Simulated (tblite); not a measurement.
# CH8AsB (SMILES [BH3-][AsH2+]C), step by step

Wanted: a series of 8 runs (IPEA1-xTB) of CH8AsB. The setting varied is the electronic temperature, accuracy. 

The results are computed with tblite 0.8.0.

6 further runs of the same task are left out: 6 set aside as unsound or not needed.

## Step 1: The system as given

CH8AsB has 11 atoms, charge 0, and is taken as a singlet. SMILES: `[BH3-][AsH2+]C`. Geometry: a GFN2-xTB relaxation, a rough one for these elements and not checked as a minimum.

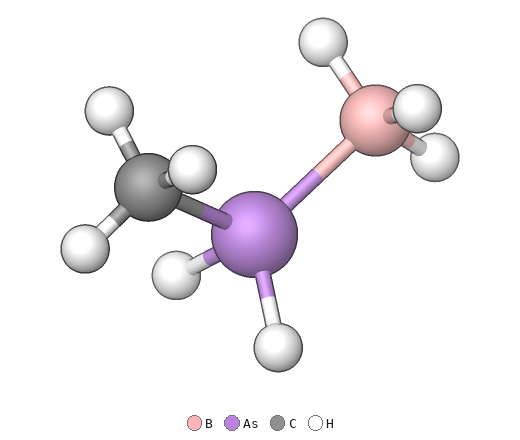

Viewed from a chosen angle; boron pink, arsenic purple, carbon grey, hydrogen white.

## Step 2: A single-point energy at IPEA1-xTB (electronic temperature 50 K) (run 1)

script.py

```python
import json
import numpy as np
from ase import Atoms
from ase.units import Bohr
from tblite.ase import TBLite
from ase.units import kJ, mol as mol_
from ase.units import Debye

system = Atoms(["B", "As", "C", "H", "H", "H", "H", "H", "H", "H", "H"], positions=Bohr * np.array([
    [-2.510804, 2.142269, -0.950305],
    [-0.530748, -1.168947, -0.505369],
    [2.669805, -0.778870, 1.290267],
    [-4.405670, 1.685447, -2.056003],
    [-1.043110, 3.421028, -2.092853],
    [-2.808700, 2.809777, 1.185104],
    [0.358368, -2.739309, -2.672243],
    [-1.558117, -3.394496, 0.883126],
    [3.855041, 0.558811, 0.257853],
    [2.293674, 0.021618, 3.154992],
    [3.680279, -2.557366, 1.505450],
]))
start = system.get_positions()

system.calc = TBLite(method="IPEA1-xTB", electronic_temperature=50)
print(f"Potential energy: {system.get_potential_energy() / (kJ / mol_):.6f} kJ/mol")
print(f"Dipole: {np.linalg.norm(system.get_dipole_moment()) / Debye:.4f} D")
for a, q in zip(system, system.get_charges()):
    print(f"{a.symbol}{a.index + 1} {q:+.4f}")
json.dump(dict(energy=system.get_potential_energy(), forces=system.get_forces().tolist(), dipole=system.get_dipole_moment().tolist(), charges=system.get_charges().tolist(),
               symbols=system.get_chemical_symbols(), start=start.tolist(), final=system.positions.tolist()), open("results.json", "w"))
```

On the command line:

```console
python script.py
```

Output:

```text
------------------------------------------------------------
  cycle        total energy    energy error   density error
------------------------------------------------------------
      1     -11.36274469802  -1.1520044E+01   4.4828805E-01
      2     -11.37639109653  -1.3646399E-02   2.4925496E-01
      3     -11.32578927931   5.0601817E-02   1.4615762E-01
      4     -11.38823516860  -6.2445889E-02   1.2632180E-02
      5     -11.38853165517  -2.9648657E-04   4.7244081E-03
      6     -11.38859133151  -5.9676340E-05   6.3810626E-04
      7     -11.38859173103  -3.9952147E-07   2.5582237E-04
      8     -11.38859173850  -7.4712254E-09   9.9229145E-05
      9     -11.38859175409  -1.5592212E-08   2.2838682E-05
     10     -11.38859175563  -1.5413448E-09   7.6587472E-07
------------------------------------------------------------

 total:                                   0.010 sec
Potential energy: -29900.743540 kJ/mol
Dipole: 5.1386 D
B1 -0.2242
As2 +0.1083
C3 -0.0601
H4 -0.0342
H5 -0.0359
H6 -0.0357
H7 +0.0574
H8 +0.0573
H9 +0.0559
H10 +0.0559
H11 +0.0553
```

Run time: 0.39 s. Hardware: 1 thread of Intel Xeon at 2.70GHz, shared host.

## Step 3: The energy at IPEA1-xTB (run 2)

calc.py

```python
import json
import numpy as np
from ase import Atoms
from ase.units import Bohr
from tblite.ase import TBLite
from ase.units import kcal, mol as mol_
from ase.units import Debye

atoms = Atoms(["B", "As", "C", "H", "H", "H", "H", "H", "H", "H", "H"], positions=Bohr * np.array([
    [-2.510804, 2.142269, -0.950305],
    [-0.530748, -1.168947, -0.505369],
    [2.669805, -0.778870, 1.290267],
    [-4.405670, 1.685447, -2.056003],
    [-1.043110, 3.421028, -2.092853],
    [-2.808700, 2.809777, 1.185104],
    [0.358368, -2.739309, -2.672243],
    [-1.558117, -3.394496, 0.883126],
    [3.855041, 0.558811, 0.257853],
    [2.293674, 0.021618, 3.154992],
    [3.680279, -2.557366, 1.505450],
]))
start = atoms.get_positions()

atoms.calc = TBLite(method="IPEA1-xTB", electronic_temperature=300)
print(f"Energy: {atoms.get_potential_energy() / (kcal / mol_):.6f} kcal/mol")
print(f"Dipole: {np.linalg.norm(atoms.get_dipole_moment()) / Debye:.4f} D")
for a, q in zip(atoms, atoms.get_charges()):
    print(f"{a.symbol}{a.index + 1} {q:+.4f}")
json.dump(dict(energy=atoms.get_potential_energy(), forces=atoms.get_forces().tolist(), dipole=atoms.get_dipole_moment().tolist(), charges=atoms.get_charges().tolist(),
               symbols=atoms.get_chemical_symbols(), start=start.tolist(), final=atoms.positions.tolist()), open("results.json", "w"))
```

On the command line:

```console
python calc.py
```

Output:

```text
------------------------------------------------------------
  cycle        total energy    energy error   density error
------------------------------------------------------------
      1     -11.36274469802  -1.1520044E+01   4.4828805E-01
      2     -11.37639109653  -1.3646399E-02   2.4925496E-01
      3     -11.32578927931   5.0601817E-02   1.4615762E-01
      4     -11.38823516860  -6.2445889E-02   1.2632180E-02
      5     -11.38853165517  -2.9648657E-04   4.7244081E-03
      6     -11.38859133151  -5.9676340E-05   6.3810626E-04
      7     -11.38859173103  -3.9952147E-07   2.5582237E-04
      8     -11.38859173850  -7.4712254E-09   9.9229145E-05
      9     -11.38859175409  -1.5592212E-08   2.2838682E-05
     10     -11.38859175563  -1.5413448E-09   7.6587472E-07
------------------------------------------------------------

 total:                                   0.011 sec
Energy: -7146.449221 kcal/mol
Dipole: 5.1386 D
B1 -0.2242
As2 +0.1083
C3 -0.0601
H4 -0.0342
H5 -0.0359
H6 -0.0357
H7 +0.0574
H8 +0.0573
H9 +0.0559
H10 +0.0559
H11 +0.0553
```

It took 0.31 s on 1 thread of Intel Xeon at 2.70GHz, shared host.

Runs 3 to 6 aren't shown in full; the table further down has their settings and results.

## Step 4: Energy and forces at IPEA1-xTB (run 7)

script.py

```python
import json
import numpy as np
from tblite.interface import Calculator

symbols = ["B", "As", "C", "H", "H", "H", "H", "H", "H", "H", "H"]
numbers = np.array([5, 33, 6, 1, 1, 1, 1, 1, 1, 1, 1])
positions = np.array([  # bohr
    [-2.510804, 2.142269, -0.950305],
    [-0.530748, -1.168947, -0.505369],
    [2.669805, -0.778870, 1.290267],
    [-4.405670, 1.685447, -2.056003],
    [-1.043110, 3.421028, -2.092853],
    [-2.808700, 2.809777, 1.185104],
    [0.358368, -2.739309, -2.672243],
    [-1.558117, -3.394496, 0.883126],
    [3.855041, 0.558811, 0.257853],
    [2.293674, 0.021618, 3.154992],
    [3.680279, -2.557366, 1.505450],
])

xtb = Calculator("IPEA1-xTB", numbers, positions, charge=0, uhf=0)
xtb.set("accuracy", 0.1)
result = xtb.singlepoint()

print(f"E(total): {result.get('energy'):.8f} Eh")
eps = np.atleast_2d(result.get("orbital-energies")) * 27.211386
occ = np.atleast_2d(result.get("orbital-occupations"))
filled = occ.sum(axis=0) if eps.shape[0] == 1 else occ[0]
homo = np.nonzero(filled > 0.5)[0].max()
print("  MO   occupation   energy/eV")
for i in range(max(0, homo - 4), min(eps.shape[1], homo + 5)):
    print(f"{i + 1:4d} {filled[i]:10.4f} {eps[0, i]:12.4f}")
mu = result.get("dipole") * 2.541746
print(f"dipole: {np.linalg.norm(mu):.4f} D, components " + " ".join(f"{c:.4f}" for c in mu))
q = result.get("charges")
g = result.get("gradient")
print("atom     charge      dE/dx        dE/dy        dE/dz   (Eh/bohr)")
for i, s in enumerate(symbols):
    print(f"{s:<2}{i + 1:<3} {q[i]:9.4f} {g[i, 0]:12.7f} {g[i, 1]:12.7f} {g[i, 2]:12.7f}")
print(f"gradient norm {np.linalg.norm(g):.6f} Eh/bohr")
out = {k: np.asarray(result.get(k)).tolist() for k in ("energy", "gradient", "charges", "dipole", "orbital-energies", "orbital-occupations")}
out.update(symbols=symbols, positions=(positions * 0.529177210903).tolist())
json.dump(out, open("results.json", "w"))
```

On the command line:

```console
python script.py
```

Output:

```text
------------------------------------------------------------
  cycle        total energy    energy error   density error
------------------------------------------------------------
      1     -11.36274469802  -1.1520044E+01   4.4828805E-01
      2     -11.37639109653  -1.3646399E-02   2.4925496E-01
      3     -11.32578927931   5.0601817E-02   1.4615762E-01
      4     -11.38823516860  -6.2445889E-02   1.2632180E-02
      5     -11.38853165517  -2.9648657E-04   4.7244081E-03
      6     -11.38859133151  -5.9676340E-05   6.3810626E-04
      7     -11.38859173103  -3.9952146E-07   2.5582237E-04
      8     -11.38859173850  -7.4712343E-09   9.9229145E-05
      9     -11.38859175409  -1.5592207E-08   2.2838682E-05
     10     -11.38859175563  -1.5413413E-09   7.6587472E-07
------------------------------------------------------------

 total:                                   0.006 sec
E(total): -11.38859176 Eh
  MO   occupation   energy/eV
   6     2.0000     -14.2863
   7     2.0000     -14.1334
   8     2.0000     -13.3399
   9     2.0000     -13.3016
  10     2.0000     -13.0730
  11     0.0000      -6.5474
  12     0.0000      -5.7413
  13     0.0000      -4.8925
  14     0.0000      -4.7148
dipole: 5.1386 D, components 3.5050 -3.5530 1.2234
atom     charge      dE/dx        dE/dy        dE/dz   (Eh/bohr)
B 1     -0.2242   -0.0137692    0.0184422   -0.0037499
As2      0.1083    0.0000849    0.0257865    0.0050563
C 3     -0.0601   -0.0013858   -0.0061902   -0.0018875
H 4     -0.0342    0.0066638   -0.0028043    0.0030751
H 5     -0.0359    0.0017703   -0.0062277    0.0018635
H 6     -0.0357    0.0033596   -0.0054901   -0.0013227
H 7      0.0574    0.0064981   -0.0122799   -0.0087130
H 8      0.0573   -0.0015077   -0.0145488    0.0060230
H 9      0.0559    0.0001741    0.0021703   -0.0016068
H 10     0.0559   -0.0015463    0.0015326    0.0014956
H 11     0.0553   -0.0003418   -0.0003906   -0.0002335
gradient norm 0.044296 Eh/bohr
```

It took 0.18 s on 1 thread of Intel Xeon at 2.70GHz, shared host.

## Step 5: Energy and gradient at IPEA1-xTB (run 8)

job.py

```python
import json
import numpy as np
from tblite.interface import Calculator

symbols = ["B", "As", "C", "H", "H", "H", "H", "H", "H", "H", "H"]
numbers = np.array([5, 33, 6, 1, 1, 1, 1, 1, 1, 1, 1])
positions = np.array([  # bohr
    [-2.510804, 2.142269, -0.950305],
    [-0.530748, -1.168947, -0.505369],
    [2.669805, -0.778870, 1.290267],
    [-4.405670, 1.685447, -2.056003],
    [-1.043110, 3.421028, -2.092853],
    [-2.808700, 2.809777, 1.185104],
    [0.358368, -2.739309, -2.672243],
    [-1.558117, -3.394496, 0.883126],
    [3.855041, 0.558811, 0.257853],
    [2.293674, 0.021618, 3.154992],
    [3.680279, -2.557366, 1.505450],
])

xtb = Calculator("IPEA1-xTB", numbers, positions, charge=0, uhf=0)
xtb.set("accuracy", 0.01)
result = xtb.singlepoint()

print(f"Energy: {result.get('energy') * 27.211386:.8f} eV")
eps = np.atleast_2d(result.get("orbital-energies")) * 27.211386
occ = np.atleast_2d(result.get("orbital-occupations"))
filled = occ.sum(axis=0) if eps.shape[0] == 1 else occ[0]
homo = np.nonzero(filled > 0.5)[0].max()
print("  MO   occupation   energy/eV")
for i in range(max(0, homo - 4), min(eps.shape[1], homo + 5)):
    print(f"{i + 1:4d} {filled[i]:10.4f} {eps[0, i]:12.4f}")
mu = result.get("dipole") * 2.541746
print(f"Dipole moment: {np.linalg.norm(mu):.4f} D, components " + " ".join(f"{c:.4f}" for c in mu))
q = result.get("charges")
g = result.get("gradient")
print("atom     charge      dE/dx        dE/dy        dE/dz   (Eh/bohr)")
for i, s in enumerate(symbols):
    print(f"{s:<2}{i + 1:<3} {q[i]:9.4f} {g[i, 0]:12.7f} {g[i, 1]:12.7f} {g[i, 2]:12.7f}")
print(f"gradient norm {np.linalg.norm(g):.6f} Eh/bohr")
out = {k: np.asarray(result.get(k)).tolist() for k in ("energy", "gradient", "charges", "dipole", "orbital-energies", "orbital-occupations")}
out.update(symbols=symbols, positions=(positions * 0.529177210903).tolist())
json.dump(out, open("results.json", "w"))
```

On the command line:

```console
python job.py
```

Output:

```text
------------------------------------------------------------
  cycle        total energy    energy error   density error
------------------------------------------------------------
      1     -11.36274469802  -1.1520044E+01   4.4828805E-01
      2     -11.37639109653  -1.3646399E-02   2.4925496E-01
      3     -11.32578927931   5.0601817E-02   1.4615762E-01
      4     -11.38823516860  -6.2445889E-02   1.2632180E-02
      5     -11.38853165517  -2.9648657E-04   4.7244081E-03
      6     -11.38859133151  -5.9676340E-05   6.3810626E-04
      7     -11.38859173103  -3.9952146E-07   2.5582237E-04
      8     -11.38859173850  -7.4712343E-09   9.9229145E-05
      9     -11.38859175409  -1.5592207E-08   2.2838682E-05
     10     -11.38859175563  -1.5413413E-09   7.6587472E-07
     11     -11.38859175564  -2.2382096E-12   1.5081005E-07
------------------------------------------------------------

 total:                                   0.008 sec
Energy: -309.89936626 eV
  MO   occupation   energy/eV
   6     2.0000     -14.2863
   7     2.0000     -14.1334
   8     2.0000     -13.3399
   9     2.0000     -13.3016
  10     2.0000     -13.0730
  11     0.0000      -6.5474
  12     0.0000      -5.7413
  13     0.0000      -4.8925
  14     0.0000      -4.7148
Dipole moment: 5.1386 D, components 3.5050 -3.5530 1.2234
atom     charge      dE/dx        dE/dy        dE/dz   (Eh/bohr)
B 1     -0.2242   -0.0137691    0.0184422   -0.0037499
As2      0.1082    0.0000849    0.0257865    0.0050563
C 3     -0.0601   -0.0013859   -0.0061902   -0.0018875
H 4     -0.0342    0.0066638   -0.0028043    0.0030751
H 5     -0.0359    0.0017703   -0.0062277    0.0018635
H 6     -0.0357    0.0033596   -0.0054901   -0.0013227
H 7      0.0574    0.0064981   -0.0122799   -0.0087130
H 8      0.0573   -0.0015077   -0.0145488    0.0060230
H 9      0.0559    0.0001741    0.0021703   -0.0016068
H 10     0.0559   -0.0015463    0.0015326    0.0014956
H 11     0.0553   -0.0003418   -0.0003906   -0.0002335
gradient norm 0.044296 Eh/bohr
```

It took 0.23 s on 1 thread of Intel Xeon at 2.70GHz, shared host.

## Step 6: Overview of the runs

```
run                                      level  electronic temperature  accuracy  energy (Eh)  dipole moment (D)  largest force (eV/Å)  wall time
  1    IPEA1-xTB (electronic temperature 50 K)                      50         –   -11.388592               5.14                 1.351     0.39 s
  2                                  IPEA1-xTB                     300         –   -11.388592               5.14                 1.351     0.31 s
  3  IPEA1-xTB (electronic temperature 1000 K)                    1000         –   -11.388592               5.14                 1.351     0.31 s
  4                     IPEA1-xTB (accuracy 3)                       –         3   -11.388592               5.14                 1.351      0.2 s
  5                                  IPEA1-xTB                       –         1   -11.388592               5.14                 1.351     0.16 s
  6                                  IPEA1-xTB                       –       0.3   -11.388592               5.14                 1.351     0.16 s
  7                                  IPEA1-xTB                       –       0.1   -11.388592               5.14                 1.351     0.18 s
  8                                  IPEA1-xTB                       –      0.01   -11.388592               5.14                 1.351     0.23 s
```

Convergence of the total energy of singlet CH8AsB with the accuracy, against the last point:

```
accuracy  from the last (mEh)  wall time
       3               +0.000      0.2 s
       1               +0.000     0.16 s
     0.3               +0.000     0.16 s
     0.1               +0.000     0.18 s
    0.01               +0.000     0.23 s
```

Convergence of the dipole moment of singlet CH8AsB with the accuracy, against the last point:

```
accuracy  from the last (D)  wall time
       3            +0.0001      0.2 s
       1            +0.0000     0.16 s
     0.3            +0.0000     0.16 s
     0.1            +0.0000     0.18 s
    0.01            +0.0000     0.23 s
```

## Step 7: Outcome

| quantity | value |
| --- | --- |
| run 8, IPEA1-xTB: total energy | -11.38859 Eh |
| run 8, IPEA1-xTB: dipole moment | 5.14 D |
| run 8, IPEA1-xTB: HOMO energy | -13.07 eV |
| run 8, IPEA1-xTB: LUMO energy | -6.55 eV |
| run 8, IPEA1-xTB: HOMO–LUMO gap | 6.53 eV |
| run 8, IPEA1-xTB: largest force on an atom | 1.351 eV/Å |

What this shows: The total energy agrees within 0.001 eV over the runs. All runs together took 1.9 s, the longest 0.39 s.
